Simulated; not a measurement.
# Ta2Si4B: a trial structure relaxed, part 2 of 3

Where does Ta2Si4B go from the start given, K2PdBr4 type (P4/mmm, No. 123)?

DFT PBE, scalar-relativistic, plane waves, PAW.

## (3) Rough relaxation on the coarse mesh

Edit input.yaml of step 2 so:

```diff
@@ -26 +26,6 @@
   eigenvalues: true
+relax:
+  adjacent_minimum: "off"
+  f_tol: 0.04
+  max_steps: 70
+  cell: { stress_tol: 0.4 }
```

Launch:

```
$ dft run input.yaml --threads 1 --pin off --max-ram 2560MiB --backend cpu --events-out ev --progress --plain --runs-dir out
```

Log:

```text
Warning: RAYON_NUM_THREADS=1 ignored (pool sized by the plan → 1); use --threads N
Engine: dft, aarch64-unknown-linux-gnu
Pseudopotentials: kind: paw
Pseudopotential: Ta, paw, valence charge 13, recommended cutoff 420 eV (normal), Ta.paw
Pseudopotential: Si, paw, valence charge 4, recommended cutoff 420 eV (normal), Si.paw
Pseudopotential: B, paw, valence charge 3, recommended cutoff 420 eV (normal), B.paw
Functional definition: PBE
  parameter kappa = 0.804
  parameter beta = 0.06672455060314922
  exchange = pbe_x(kappa = kappa, mu = beta*pi^2/3)
  correlation = pbe_c(beta = beta)
Crystal: 7 atoms, lattice volume = 114.045 Å³
Basis set: ecut = 420 eV, 2255 PW (Γ), exchange–correlation on 80×80×48 points (8 copies of the dense FFT grid, shifted against one another)
Bands: 30, of which v1, the nominal top of the filled ones, is band 23 counted from 1 (22 counted from 0)
Symmetry: 16 space group operations
Space group: P4/mmm (ITA 123), of the structure as read, at distance tolerance 4.8e-5 Å
k-points: 24 of 96
Non-local potential: Ta, projectors of the file, l = 0: 3, l = 1: 2, l = 2: 2, l = 3: 1
Non-local potential: Si, projectors of the file, l = 0: 2, l = 1: 2, l = 2: 2
Non-local potential: B, projectors of the file, l = 0: 2, l = 1: 2, l = 2: 1
PAW form: soft (Blöchl's): semilocal exchange-correlation on the pseudo side does not see the compensation charge
PAW one-centre angular grid: Ta, 590 points (default); XC on 64 Gauss nodes
PAW one-centre angular grid: Si, 110 points (default); XC on 64 Gauss nodes
PAW one-centre angular grid: B, 110 points (default); XC on 64 Gauss nodes
Initial density: superposition of atomic densities (neutral atoms: chi_scale 0, normalization atom), corrected by the library's trained network
Initial wavefunctions: pseudopotential atomic-orbital guess
Functional: x = pbe(κ = 0.804, μ = 0.2195149727645171), c = pbe(β = 0.06672455060314922)
SCF iter   1: F=—  HF=-22559.845803 eV  |F-HF|=—  |Δ(HF+E_count)|=         —  Δρ=7.95e-3  dr2=1.27e-1  ethr=1.77e-3  ⟨swp⟩=7.0  Hψ=3500  notcnv=0
preconditioner: auto → Kerker (q_TF=auto, 2.337 Å⁻¹)  [metal: Δε(μ)=0.054 eV  Ē_g=6.434 eV  σ=0.100 eV  W_gap=0.28  n_scr=22 (ndim 8)  ℏωp=18.7 eV  f_vac=0.001  D(μ)=3.87/eV (n_scr^D=38)]
SCF iter   2: F=—  HF=-22559.830620 eV  |F-HF|=—  |Δ(HF+E_count)|=   1.52e-2  Δρ=4.49e-3  dr2=4.21e-2  ethr=2.83e-4  ⟨swp⟩=1.0  Hψ=915  notcnv=0
SCF iter   3: F=—  HF=-22559.824080 eV  |F-HF|=—  |Δ(HF+E_count)|=   6.54e-3  Δρ=4.28e-4  dr2=1.95e-4  ethr=9.34e-5  ⟨swp⟩=2.1  Hψ=911  notcnv=0
SCF iter   4: F=—  HF=-22559.824117 eV  |F-HF|=—  |Δ(HF+E_count)|=   3.65e-5  Δρ=1.21e-4  dr2=3.31e-5  ethr=4.32e-7  ⟨swp⟩=2.1  Hψ=1133  notcnv=0
SCF iter   5: F=—  HF=-22559.824163 eV  |F-HF|=—  |Δ(HF+E_count)|=   4.62e-5  Δρ=3.34e-5  dr2=3.29e-6  ethr=7.35e-8  ⟨swp⟩=2.0  Hψ=947  notcnv=0  defer=1
SCF iter   6: F=—  HF=-22559.824163 eV  |F-HF|=—  |Δ(HF+E_count)|=   1.02e-7  Δρ=1.20e-5  dr2=4.16e-7  ethr=7.32e-9  ⟨swp⟩=2.3  Hψ=980  notcnv=0  defer=1
SCF iter   7: F=-22559.824163 eV  HF=-22559.824163 eV  |F-HF|=1.78e-8  |Δ(HF+E_count)|=   1.64e-7  Δρ=3.52e-6  dr2=2.89e-8  ethr=2.22e-10  ⟨swp⟩=10.2  Hψ=3325  notcnv=0
SCF 1 converged in 7 iterations: F = -22559.824163 eV  dr2 = 2.89e-8
relax step   1: F+E_penalty+E_count = -22559.82416340 eV  Δ(F+E_penalty+E_count) = +0.000e0 eV  max|allowed force component| = 7.502e-1 eV/Å  Δτ_max = 0.0000 Å  P = +5.520 GPa  Ω = 114.045 Å³  (7 SCF iters, dr2 threshold 1.00e-7 eV, accepted)
Crystal: 7 atoms, lattice volume = 117.392 Å³
Basis set: ecut = 420 eV, 2279 PW (Γ), exchange–correlation on 80×80×48 points (8 copies of the dense FFT grid, shifted against one another)
Initial density: handed on by an earlier stage of this run
Initial wavefunctions: those handed on with the density
iter 1 solved again at ethr=1.77e-4 eV; its pass at ethr=3.10e-3 eV (dr2=7.95e-2 eV) is discarded
SCF iter   1: F=—  HF=-22559.957066 eV  |F-HF|=—  |Δ(HF+E_count)|=         —  Δρ=5.32e-3  dr2=7.96e-2  ethr=1.77e-4  ⟨swp⟩=1.1  Hψ=4122  notcnv=0
preconditioner: auto → Kerker (q_TF=auto, 2.325 Å⁻¹)  [metal: Δε(μ)=0.018 eV  Ē_g=6.227 eV  σ=0.100 eV  W_gap=0.10  n_scr=22 (ndim 8)  ℏωp=18.5 eV  f_vac=0.000  D(μ)=4.93/eV (n_scr^D=38)]
SCF iter   2: F=—  HF=-22559.944591 eV  |F-HF|=—  |Δ(HF+E_count)|=   1.25e-2  Δρ=2.85e-3  dr2=2.45e-2  ethr=1.77e-4  ⟨swp⟩=1.1  Hψ=724  notcnv=0
SCF iter   3: F=—  HF=-22559.939096 eV  |F-HF|=—  |Δ(HF+E_count)|=   5.50e-3  Δρ=4.36e-4  dr2=5.78e-4  ethr=5.45e-5  ⟨swp⟩=2.0  Hψ=940  notcnv=0
SCF iter   4: F=—  HF=-22559.939112 eV  |F-HF|=—  |Δ(HF+E_count)|=   1.58e-5  Δρ=1.41e-4  dr2=5.20e-5  ethr=1.28e-6  ⟨swp⟩=2.0  Hψ=1005  notcnv=0
SCF iter   5: F=—  HF=-22559.939127 eV  |F-HF|=—  |Δ(HF+E_count)|=   1.57e-5  Δρ=4.41e-5  dr2=5.71e-6  ethr=1.15e-7  ⟨swp⟩=2.1  Hψ=995  notcnv=0
SCF iter   6: F=-22559.939131 eV  HF=-22559.939131 eV  |F-HF|=1.22e-7  |Δ(HF+E_count)|=   3.82e-6  Δρ=1.16e-5  dr2=3.28e-7  ethr=1.56e-9  ⟨swp⟩=7.7  Hψ=3492  notcnv=0
SCF 2 converged in 6 iterations: F = -22559.939131 eV  dr2 = 3.28e-7
relax step   2: F+E_penalty+E_count = -22559.93913129 eV  Δ(F+E_penalty+E_count) = -1.150e-1 eV  max|allowed force component| = 4.527e-1 eV/Å  Δτ_max = 0.0262 Å  P = +0.452 GPa  Ω = 117.392 Å³  energy of the carried Pulay correction = -1.128e-3 eV  (6 SCF iters, dr2 threshold 7.00e-7 eV, accepted)
Crystal: 7 atoms, lattice volume = 115.921 Å³
Basis set: ecut = 420 eV, 2263 PW (Γ), exchange–correlation on 80×80×48 points (8 copies of the dense FFT grid, shifted against one another)
iter 1 solved again at ethr=5.12e-4 eV; its pass at ethr=3.10e-3 eV (dr2=2.31e-1 eV) is discarded
SCF iter   1: F=—  HF=-22560.071749 eV  |F-HF|=—  |Δ(HF+E_count)|=         —  Δρ=9.06e-3  dr2=2.27e-1  ethr=5.12e-4  ⟨swp⟩=1.0  Hψ=3726  notcnv=0
preconditioner: auto → Kerker (q_TF=auto, 2.330 Å⁻¹)  [metal: Δε(μ)=0.030 eV  Ē_g=6.212 eV  σ=0.100 eV  W_gap=0.17  n_scr=22 (ndim 8)  ℏωp=18.6 eV  f_vac=0.000  D(μ)=6.01/eV (n_scr^D=62)]
SCF iter   2: F=—  HF=-22560.043042 eV  |F-HF|=—  |Δ(HF+E_count)|=   2.87e-2  Δρ=4.53e-3  dr2=5.91e-2  ethr=5.05e-4  ⟨swp⟩=1.1  Hψ=722  notcnv=0
SCF iter   3: F=—  HF=-22560.032907 eV  |F-HF|=—  |Δ(HF+E_count)|=   1.01e-2  Δρ=6.16e-4  dr2=5.54e-4  ethr=1.31e-4  ⟨swp⟩=1.9  Hψ=829  notcnv=0
SCF iter   4: F=—  HF=-22560.032946 eV  |F-HF|=—  |Δ(HF+E_count)|=   3.90e-5  Δρ=1.23e-4  dr2=3.12e-5  ethr=1.23e-6  ⟨swp⟩=2.0  Hψ=1061  notcnv=0
SCF iter   5: F=—  HF=-22560.032944 eV  |F-HF|=—  |Δ(HF+E_count)|=   1.73e-6  Δρ=3.16e-5  dr2=2.75e-6  ethr=6.94e-8  ⟨swp⟩=2.0  Hψ=967  notcnv=0
SCF iter   6: F=-22560.032945 eV  HF=-22560.032944 eV  |F-HF|=9.08e-8  |Δ(HF+E_count)|=   4.75e-7  Δρ=9.90e-6  dr2=2.45e-7  ethr=1.56e-9  ⟨swp⟩=7.3  Hψ=3198  notcnv=0
SCF 3 converged in 6 iterations: F = -22560.032945 eV  dr2 = 2.45e-7
relax step   3: F+E_penalty+E_count = -22560.03294453 eV  Δ(F+E_penalty+E_count) = -9.381e-2 eV  max|allowed force component| = 1.733e-1 eV/Å  Δτ_max = 0.0620 Å  P = -0.410 GPa  Ω = 115.921 Å³  energy of the carried Pulay correction = -6.367e-4 eV  (6 SCF iters, dr2 threshold 7.00e-7 eV, accepted)
Crystal: 7 atoms, lattice volume = 111.729 Å³
Basis set: ecut = 420 eV, 2161 PW (Γ), exchange–correlation on 80×80×48 points (8 copies of the dense FFT grid, shifted against one another)
iter 1 solved again at ethr=1.17e-3 eV; its pass at ethr=3.10e-3 eV (dr2=5.24e-1 eV) is discarded
SCF iter   1: F=—  HF=-22560.340587 eV  |F-HF|=—  |Δ(HF+E_count)|=         —  Δρ=1.45e-2  dr2=5.29e-1  ethr=1.17e-3  ⟨swp⟩=1.0  Hψ=4469  notcnv=0
preconditioner: auto → Kerker (q_TF=auto, 2.345 Å⁻¹)  [metal: Δε(μ)=0.022 eV  Ē_g=6.366 eV  σ=0.100 eV  W_gap=0.12  n_scr=22 (ndim 8)  ℏωp=18.9 eV  f_vac=0.000  D(μ)=3.34/eV (n_scr^D=22)]
SCF iter   2: F=—  HF=-22560.268299 eV  |F-HF|=—  |Δ(HF+E_count)|=   7.23e-2  Δρ=7.84e-3  dr2=1.56e-1  ethr=1.17e-3  ⟨swp⟩=1.9  Hψ=799  notcnv=0
SCF iter   3: F=—  HF=-22560.241491 eV  |F-HF|=—  |Δ(HF+E_count)|=   2.68e-2  Δρ=9.25e-4  dr2=1.31e-3  ethr=3.46e-4  ⟨swp⟩=2.0  Hψ=1125  notcnv=0
SCF iter   4: F=—  HF=-22560.241392 eV  |F-HF|=—  |Δ(HF+E_count)|=   9.83e-5  Δρ=1.72e-4  dr2=8.01e-5  ethr=2.92e-6  ⟨swp⟩=2.0  Hψ=1090  notcnv=0
SCF iter   5: F=—  HF=-22560.241485 eV  |F-HF|=—  |Δ(HF+E_count)|=   9.23e-5  Δρ=6.74e-5  dr2=1.01e-5  ethr=1.78e-7  ⟨swp⟩=2.1  Hψ=939  notcnv=0
SCF iter   6: F=-22560.241486 eV  HF=-22560.241486 eV  |F-HF|=3.08e-7  |Δ(HF+E_count)|=   1.31e-6  Δρ=1.84e-5  dr2=6.69e-7  ethr=1.56e-9  ⟨swp⟩=6.1  Hψ=3531  notcnv=0
SCF 4 converged in 6 iterations: F = -22560.241486 eV  dr2 = 6.69e-7
relax step   4: F+E_penalty+E_count = -22560.24148631 eV  Δ(F+E_penalty+E_count) = -2.085e-1 eV  max|allowed force component| = 8.583e-2 eV/Å  Δτ_max = 0.1350 Å  P = -0.856 GPa  Ω = 111.729 Å³  energy of the carried Pulay correction = +8.003e-4 eV  (6 SCF iters, dr2 threshold 7.00e-7 eV, accepted)
Crystal: 7 atoms, lattice volume = 105.627 Å³
Basis set: ecut = 420 eV, 2069 PW (Γ), exchange–correlation on 80×80×48 points (8 copies of the dense FFT grid, shifted against one another)
iter 1 solved again at ethr=1.94e-3 eV; its pass at ethr=3.10e-3 eV (dr2=8.74e-1 eV) is discarded
SCF iter   1: F=—  HF=-22560.229780 eV  |F-HF|=—  |Δ(HF+E_count)|=         —  Δρ=1.77e-2  dr2=8.94e-1  ethr=1.94e-3  ⟨swp⟩=1.0  Hψ=4472  notcnv=0
preconditioner: auto → Kerker (q_TF=auto, 2.367 Å⁻¹)  [metal: Δε(μ)=0.016 eV  Ē_g=6.717 eV  σ=0.100 eV  W_gap=0.09  n_scr=26 (ndim 8)  ℏωp=19.5 eV  f_vac=0.000  D(μ)=4.78/eV (n_scr^D=38)]
SCF iter   2: F=—  HF=-22560.084629 eV  |F-HF|=—  |Δ(HF+E_count)|=   1.45e-1  Δρ=9.81e-3  dr2=2.81e-1  ethr=1.94e-3  ⟨swp⟩=1.4  Hψ=735  notcnv=0
SCF iter   3: F=—  HF=-22560.023563 eV  |F-HF|=—  |Δ(HF+E_count)|=   6.11e-2  Δρ=1.13e-3  dr2=1.33e-3  ethr=6.25e-4  ⟨swp⟩=2.4  Hψ=1216  notcnv=0  defer=1
SCF iter   4: F=—  HF=-22560.023575 eV  |F-HF|=—  |Δ(HF+E_count)|=   1.20e-5  Δρ=2.60e-4  dr2=1.58e-4  ethr=2.96e-6  ⟨swp⟩=2.0  Hψ=1142  notcnv=0  defer=3
SCF iter   5: F=—  HF=-22560.023720 eV  |F-HF|=—  |Δ(HF+E_count)|=   1.45e-4  Δρ=5.37e-5  dr2=3.51e-6  ethr=3.51e-7  ⟨swp⟩=2.0  Hψ=960  notcnv=0  defer=3
SCF iter   6: F=-22560.023721 eV  HF=-22560.023721 eV  |F-HF|=1.69e-8  |Δ(HF+E_count)|=   3.25e-7  Δρ=1.22e-5  dr2=2.95e-7  ethr=1.56e-9  ⟨swp⟩=8.3  Hψ=3391  notcnv=0
the search or the solves at the SCF's close seem to have found levels that the self-consistency loop had missed (the run counts 1). By its estimate they hold under 1e-12 electrons; where the run keeps them, the occupations were computed again with them
SCF 5 converged in 6 iterations: F = -22560.023721 eV  dr2 = 2.95e-7
relax step   5: F+E_penalty+E_count = -22560.02372052 eV  Δ(F+E_penalty+E_count) = +2.178e-1 eV  max|allowed force component| = 6.154e-1 eV/Å  Δτ_max = 0.1459 Å  P = +4.316 GPa  Ω = 105.627 Å³  energy of the carried Pulay correction = +2.990e-3 eV  (6 SCF iters, dr2 threshold 7.00e-7 eV, rejected (line search))
Crystal: 7 atoms, lattice volume = 110.758 Å³
Basis set: ecut = 420 eV, 2145 PW (Γ), exchange–correlation on 80×80×48 points (8 copies of the dense FFT grid, shifted against one another)
iter 1 solved again at ethr=1.67e-3 eV; its pass at ethr=3.10e-3 eV (dr2=7.50e-1 eV) is discarded
SCF iter   1: F=—  HF=-22560.427240 eV  |F-HF|=—  |Δ(HF+E_count)|=         —  Δρ=1.54e-2  dr2=7.55e-1  ethr=1.67e-3  ⟨swp⟩=1.0  Hψ=4456  notcnv=0
preconditioner: auto → Kerker (q_TF=auto, 2.348 Å⁻¹)  [metal: Δε(μ)=0.025 eV  Ē_g=6.392 eV  σ=0.100 eV  W_gap=0.14  n_scr=22 (ndim 8)  ℏωp=19.0 eV  f_vac=0.000  D(μ)=2.50/eV (n_scr^D=10)]
SCF iter   2: F=—  HF=-22560.309805 eV  |F-HF|=—  |Δ(HF+E_count)|=   1.17e-1  Δρ=8.82e-3  dr2=2.59e-1  ethr=1.67e-3  ⟨swp⟩=1.3  Hψ=731  notcnv=0
SCF iter   3: F=—  HF=-22560.252086 eV  |F-HF|=—  |Δ(HF+E_count)|=   5.77e-2  Δρ=1.25e-3  dr2=1.90e-3  ethr=5.76e-4  ⟨swp⟩=2.3  Hψ=1159  notcnv=0
SCF iter   4: F=—  HF=-22560.251994 eV  |F-HF|=—  |Δ(HF+E_count)|=   9.15e-5  Δρ=3.07e-4  dr2=2.79e-4  ethr=4.21e-6  ⟨swp⟩=2.0  Hψ=1129  notcnv=0
SCF iter   5: F=—  HF=-22560.251962 eV  |F-HF|=—  |Δ(HF+E_count)|=   3.27e-5  Δρ=8.83e-5  dr2=1.15e-5  ethr=6.21e-7  ⟨swp⟩=2.0  Hψ=952  notcnv=0
SCF iter   6: F=—  HF=-22560.252064 eV  |F-HF|=—  |Δ(HF+E_count)|=   1.02e-4  Δρ=2.03e-5  dr2=1.20e-6  ethr=2.55e-8  ⟨swp⟩=2.0  Hψ=987  notcnv=0
SCF iter   7: F=—  HF=-22560.252064 eV  |F-HF|=—  |Δ(HF+E_count)|=   5.71e-8  Δρ=5.89e-6  dr2=5.55e-8  ethr=2.66e-9  ⟨swp⟩=2.0  Hψ=994  notcnv=0
SCF iter   8: F=-22560.252064 eV  HF=-22560.252064 eV  |F-HF|=1.31e-10  |Δ(HF+E_count)|=   3.41e-8  Δρ=1.27e-6  dr2=2.39e-9  ethr=9.96e-12  ⟨swp⟩=7.2  Hψ=3146  notcnv=0
SCF 6 converged in 8 iterations: F = -22560.252064 eV  dr2 = 2.39e-9
relax step   6: F+E_penalty+E_count = -22560.25206375 eV  Δ(F+E_penalty+E_count) = -1.058e-2 eV  max|allowed force component| = 3.923e-2 eV/Å  Δτ_max = 0.0180 Å  P = -0.155 GPa  Ω = 110.758 Å³  energy of the carried Pulay correction = +1.141e-3 eV  (8 SCF iters, accepted)
Basis set: ecut = 420 eV, 2145 PW (Γ), exchange–correlation on 80×80×50 points (8 copies of the dense FFT grid, shifted against one another)
Initial wavefunctions: pseudopotential atomic-orbital guess (no wavefunctions were taken with the density)
iter 1 solved again at ethr=2.05e-7 eV; its pass at ethr=3.10e-3 eV (dr2=9.22e-5 eV) is discarded
SCF iter   1: F=—  HF=-22560.253971 eV  |F-HF|=—  |Δ(HF+E_count)|=         —  Δρ=2.30e-4  dr2=2.95e-6  ethr=2.05e-7  ⟨swp⟩=3.6  Hψ=5317  notcnv=0
preconditioner: auto → Kerker (q_TF=auto, 2.348 Å⁻¹)  [metal: Δε(μ)=0.027 eV  Ē_g=6.410 eV  σ=0.100 eV  W_gap=0.15  n_scr=22 (ndim 8)  ℏωp=19.0 eV  f_vac=0.000  D(μ)=3.01/eV (n_scr^D=18)]
SCF iter   2: F=—  HF=-22560.254086 eV  |F-HF|=—  |Δ(HF+E_count)|=   1.15e-4  Δρ=1.18e-4  dr2=8.18e-7  ethr=6.55e-9  ⟨swp⟩=2.0  Hψ=1038  notcnv=0
SCF iter   3: F=—  HF=-22560.254122 eV  |F-HF|=—  |Δ(HF+E_count)|=   3.63e-5  Δρ=3.23e-6  dr2=4.73e-9  ethr=1.82e-9  ⟨swp⟩=2.0  Hψ=1147  notcnv=0
iter 4 did not close the SCF: its close was put off for the readings that it lacked (scf_convergence_deferred on its scf_iter line)
SCF iter   4: F=-22560.254122 eV  HF=-22560.254122 eV  |F-HF|=9.71e-10  |Δ(HF+E_count)|=   7.32e-9  Δρ=1.05e-6  dr2=5.73e-10  ethr=1.05e-11  ⟨swp⟩=2.0  Hψ=1174  notcnv=0
iter 5 did not close the SCF: its close was put off for the readings that it lacked (scf_convergence_deferred on its scf_iter line)
SCF iter   5: F=-22560.254122 eV  HF=-22560.254122 eV  |F-HF|=3.64e-12  |Δ(HF+E_count)|=   1.14e-9  Δρ=1.43e-7  dr2=5.04e-11  ethr=1.27e-12  ⟨swp⟩=2.0  Hψ=1054  notcnv=0
SCF iter   6: F=-22560.254122 eV  HF=-22560.254122 eV  |F-HF|=7.28e-12  |Δ(HF+E_count)|=    0.00e0  Δρ=4.25e-8  dr2=5.80e-12  ethr=1.00e-12  ⟨swp⟩=2.2  Hψ=1811  notcnv=0
SCF 7 converged in 6 iterations: F = -22560.254122 eV  dr2 = 5.80e-12
relax step   7: F+E_penalty+E_count = -22560.25412203 eV  Δ(F+E_penalty+E_count) = -2.058e-3 eV  max|allowed force component| = 3.937e-2 eV/Å  Δτ_max = 0.0000 Å  P = -0.147 GPa  Ω = 110.758 Å³  stress off target by 1.85e-1 GPa  SCF on the basis re-selected at this cell (its energy is not comparable with the rows above)  (6 SCF iters)
basis re-selected at this cell: Δ(F+E_penalty+E_count) = -2.058e-3 eV, ΔP = +0.008 GPa vs the last step (what re-selecting the basis moved, of the pressure what is left beyond the Pulay correction that the steps carried, after the strain that the cell walked since its last selection, with what the two solves' SCF thresholds leave and, on support functions, any second-order correction that the steps lacked; it is no measure of the basis error at this ecutwfc). The dense FFT grid was sized anew with the basis: this SCF ran on 40×40×25 points, the steps before it on 40×40×24, so part of this shift can come from that change (see relax.cell in the input reference). This SCF's stress stands 1.85e-1 GPa from its target on what of the cell is left free (relax.cell.stress_tol is 4.00e-1 GPa) and its largest allowed force component is 3.94e-2 eV/Å (relax.f_tol is 4.00e-2 eV/Å): within both
SCF converged after 6 iterations
Free energy (F): -22560.254122 eV
Harris-Foulkes:  -22560.254122 eV  (|F-HF|=7.28e-12)
Internal energy: -22560.239087 eV  (E = F + TS)
E sigma→0 (E₀):  -22560.246604 eV
Entropy (-TS):   -0.015035 eV (-2.148 meV/atom)
Fermi energy:    12.248754 eV
--- Per-component energies (eV) ---
  E_band       = -285.003711
  E_kinetic    = 943.853629
  E_local      = -1872.861431  (includes V_loc(G=0)·N_el)
  E_nonlocal   = 145.641449
  E_hartree    = 685.752842
  E_xc         = -691.281115
  E_vxc        = -635.279563  (∫ρ·V_xc dr)
  E_paw        = -18922.211615  (= ΣΔE_a)
  E_vpaw       = -237.863791  (= ΣTr[D̂ρ^β])
  E_aug_tail   = 0.000327  (compensation charges beyond the density's cutoff)
  E_ewald      = -2849.133172
  E_smearing   = -0.015035  (= −TS)
  E_closure    = -0.000000  (closes the sum)
  Σ components = -22560.254122   (vs F -22560.254122, Δ=0.00e0)
--- Forces (eV/Å), atoms counted from 1 ---
  atom   1  Ta    -0.00000000     0.00000000     0.00000000
  atom   2  Ta    -0.00000000     0.00000000     0.00000000
  atom   3  Si     0.03937344     0.03937344     0.00000000
  atom   4  Si    -0.03937344     0.03937344     0.00000000
  atom   5  Si    -0.03937344    -0.03937344     0.00000000
  atom   6  Si     0.03937344    -0.03937344     0.00000000
  atom   7  B      0.00000000     0.00000000     0.00000000
  max |Σ_I F_I| component: 5.55e-17 eV/Å
--- Stress (GPa, compression-positive) ---
       -0.184887       0.000000       0.000000
        0.000000      -0.184887       0.000000
        0.000000       0.000000      -0.070993
  P = ⅓ Tr σ = -0.1469 GPa (-1.469 kbar)
--- Band table (eV; the first three rows and the last of 24) ---
  k-point 0: bands = ["-56.1783", "-56.1769", "-22.7567", "-22.7567", "-22.7100", "-22.7100", "-22.6650", "-22.6585", "-0.7585", "3.6677", "3.6677", "4.0226", "4.6690", "6.5630", "8.0854", "8.0854", "9.0130", "9.7699", "9.7699", "10.2014", "11.7492", "11.9263", "11.9263", "12.6218", "12.9988", "13.6074", "13.7719", "14.3971", "15.4511", "15.4511"]
  k-point 1: bands = ["-56.1778", "-56.1765", "-22.7540", "-22.7540", "-22.7079", "-22.7079", "-22.6874", "-22.6792", "-0.4798", "3.6033", "3.6033", "4.2235", "5.1289", "6.8466", "7.7540", "7.7540", "8.0309", "9.7819", "9.7819", "9.9168", "11.9301", "12.2224", "12.2224", "12.7792", "13.1072", "13.2442", "13.3169", "13.7032", "15.6173", "15.6173"]
  k-point 2: bands = ["-56.1769", "-56.1757", "-22.7486", "-22.7486", "-22.7319", "-22.7203", "-22.7037", "-22.7037", "0.2024", "3.4718", "3.4718", "4.7236", "6.1109", "6.3094", "7.2279", "7.2279", "7.6850", "9.8502", "9.8502", "9.9259", "11.0223", "11.3796", "12.7000", "12.7000", "13.1261", "13.3475", "13.4785", "14.3891", "14.4998", "15.6498"]
  k-point 23: bands = ["-56.1759", "-56.1759", "-22.7580", "-22.7472", "-22.7472", "-22.7283", "-22.7198", "-22.6897", "1.2738", "2.6614", "3.3037", "3.3037", "7.1318", "7.1318", "7.7653", "8.2400", "8.6960", "8.7870", "9.6271", "9.6271", "10.1937", "12.1135", "12.1135", "12.2492", "12.9300", "12.9300", "13.6908", "13.6908", "14.1039", "14.1039"]
--- Relaxed structure (6 steps of the walk, 5 accepted, 1 SCFs on fresh bases) ---
  F+E_penalty+E_count = -22560.25412203 eV   max|allowed force component| = 3.937e-2 eV/Å   (the final SCF, on the basis selected at the relaxed cell)
  cell:  # Å, volume = 110.7580 Å³
    - [5.498796892932005, 2.307286469106857e-33, 0.0]
    - [2.999472409838914e-33, 5.498796892932005, 0.0]
    - [0.0, 0.0, 3.663023275619291]
  atoms:
    - { symbol: Ta, position: [0.5, -1.0663982934691778e-18, 0.5] }
    - { symbol: Ta, position: [5.545271126039718e-19, 0.5, 0.5] }
    - { symbol: Si, position: [0.2625855652165704, 0.2625855652165704, 0.0] }
    - { symbol: Si, position: [0.7374144347834296, 0.2625855652165704, 0.0] }
    - { symbol: Si, position: [0.7374144347834296, 0.7374144347834296, 0.0] }
    - { symbol: Si, position: [0.2625855652165704, 0.7374144347834296, 0.0] }
    - { symbol: B, position: [5.545271126039725e-19, -1.0663982934691776e-18, 0.0] }
```

It took 32 s on 1 thread of Arm Neoverse V2, shared host; peak memory 0.4 GiB.

The steps of the relaxation:

```
step  E - E(step 1) (eV/cell)  largest force component (eV/Å)  pressure (GPa)  volume (Å³)
   1                   0.0000                          0.7502            5.52       114.04
   2                  -0.1150                          0.4527            0.45       117.39
   3                  -0.2088                          0.1733           -0.41       115.92
   4                  -0.4173                          0.0858           -0.86       111.73
   5                  -0.1996                          0.6154            4.32       105.63
   6                  -0.4279                          0.0392           -0.16       110.76
   7                  -0.4300                          0.0394           -0.15       110.76
```

Step 1 is the start. Step 7 repeats the geometry before it on a plane-wave basis chosen anew for that cell, so its energy need not be comparable with the rows above. Step 5 was tried and not accepted.

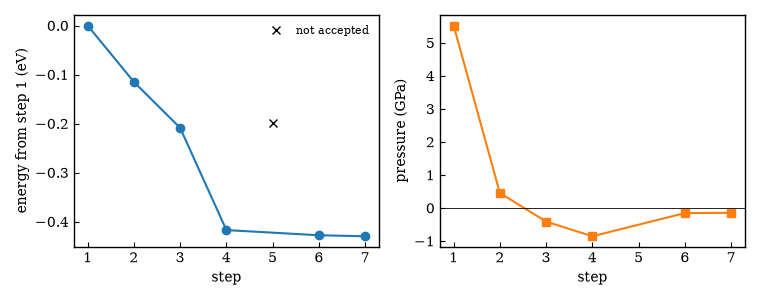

Energy and pressure along the relaxation.

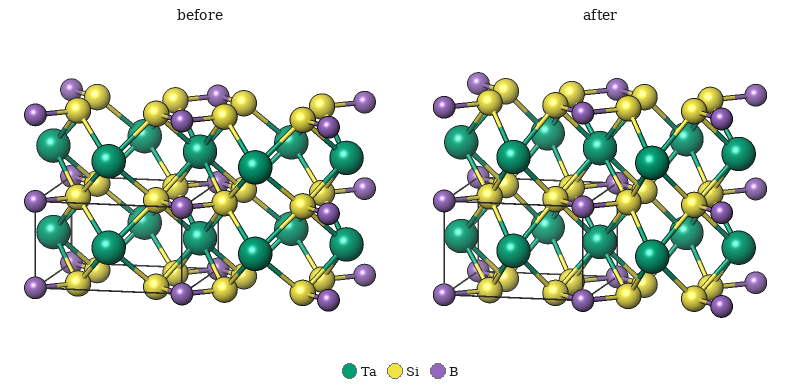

Before and after, at one scale.

|  | before | after | change |
| --- | --- | --- | --- |
| a (Å) | 5.810 | 5.499 | -5.4 % |
| b (Å) | 5.810 | 5.499 | -5.4 % |
| c (Å) | 3.379 | 3.663 | +8.4 % |
| volume (Å³/atom) | 16.29 | 15.82 | -2.9 % |
| shortest distance (Å) | 1.916 | 2.042 | +6.6 % |
| space group (0.01 Å) | P4/mmm | P4/mmm | same |

The run keeps the 16 symmetry operations of the start, so it could not have lowered the symmetry.

[end of part 2 of 3]
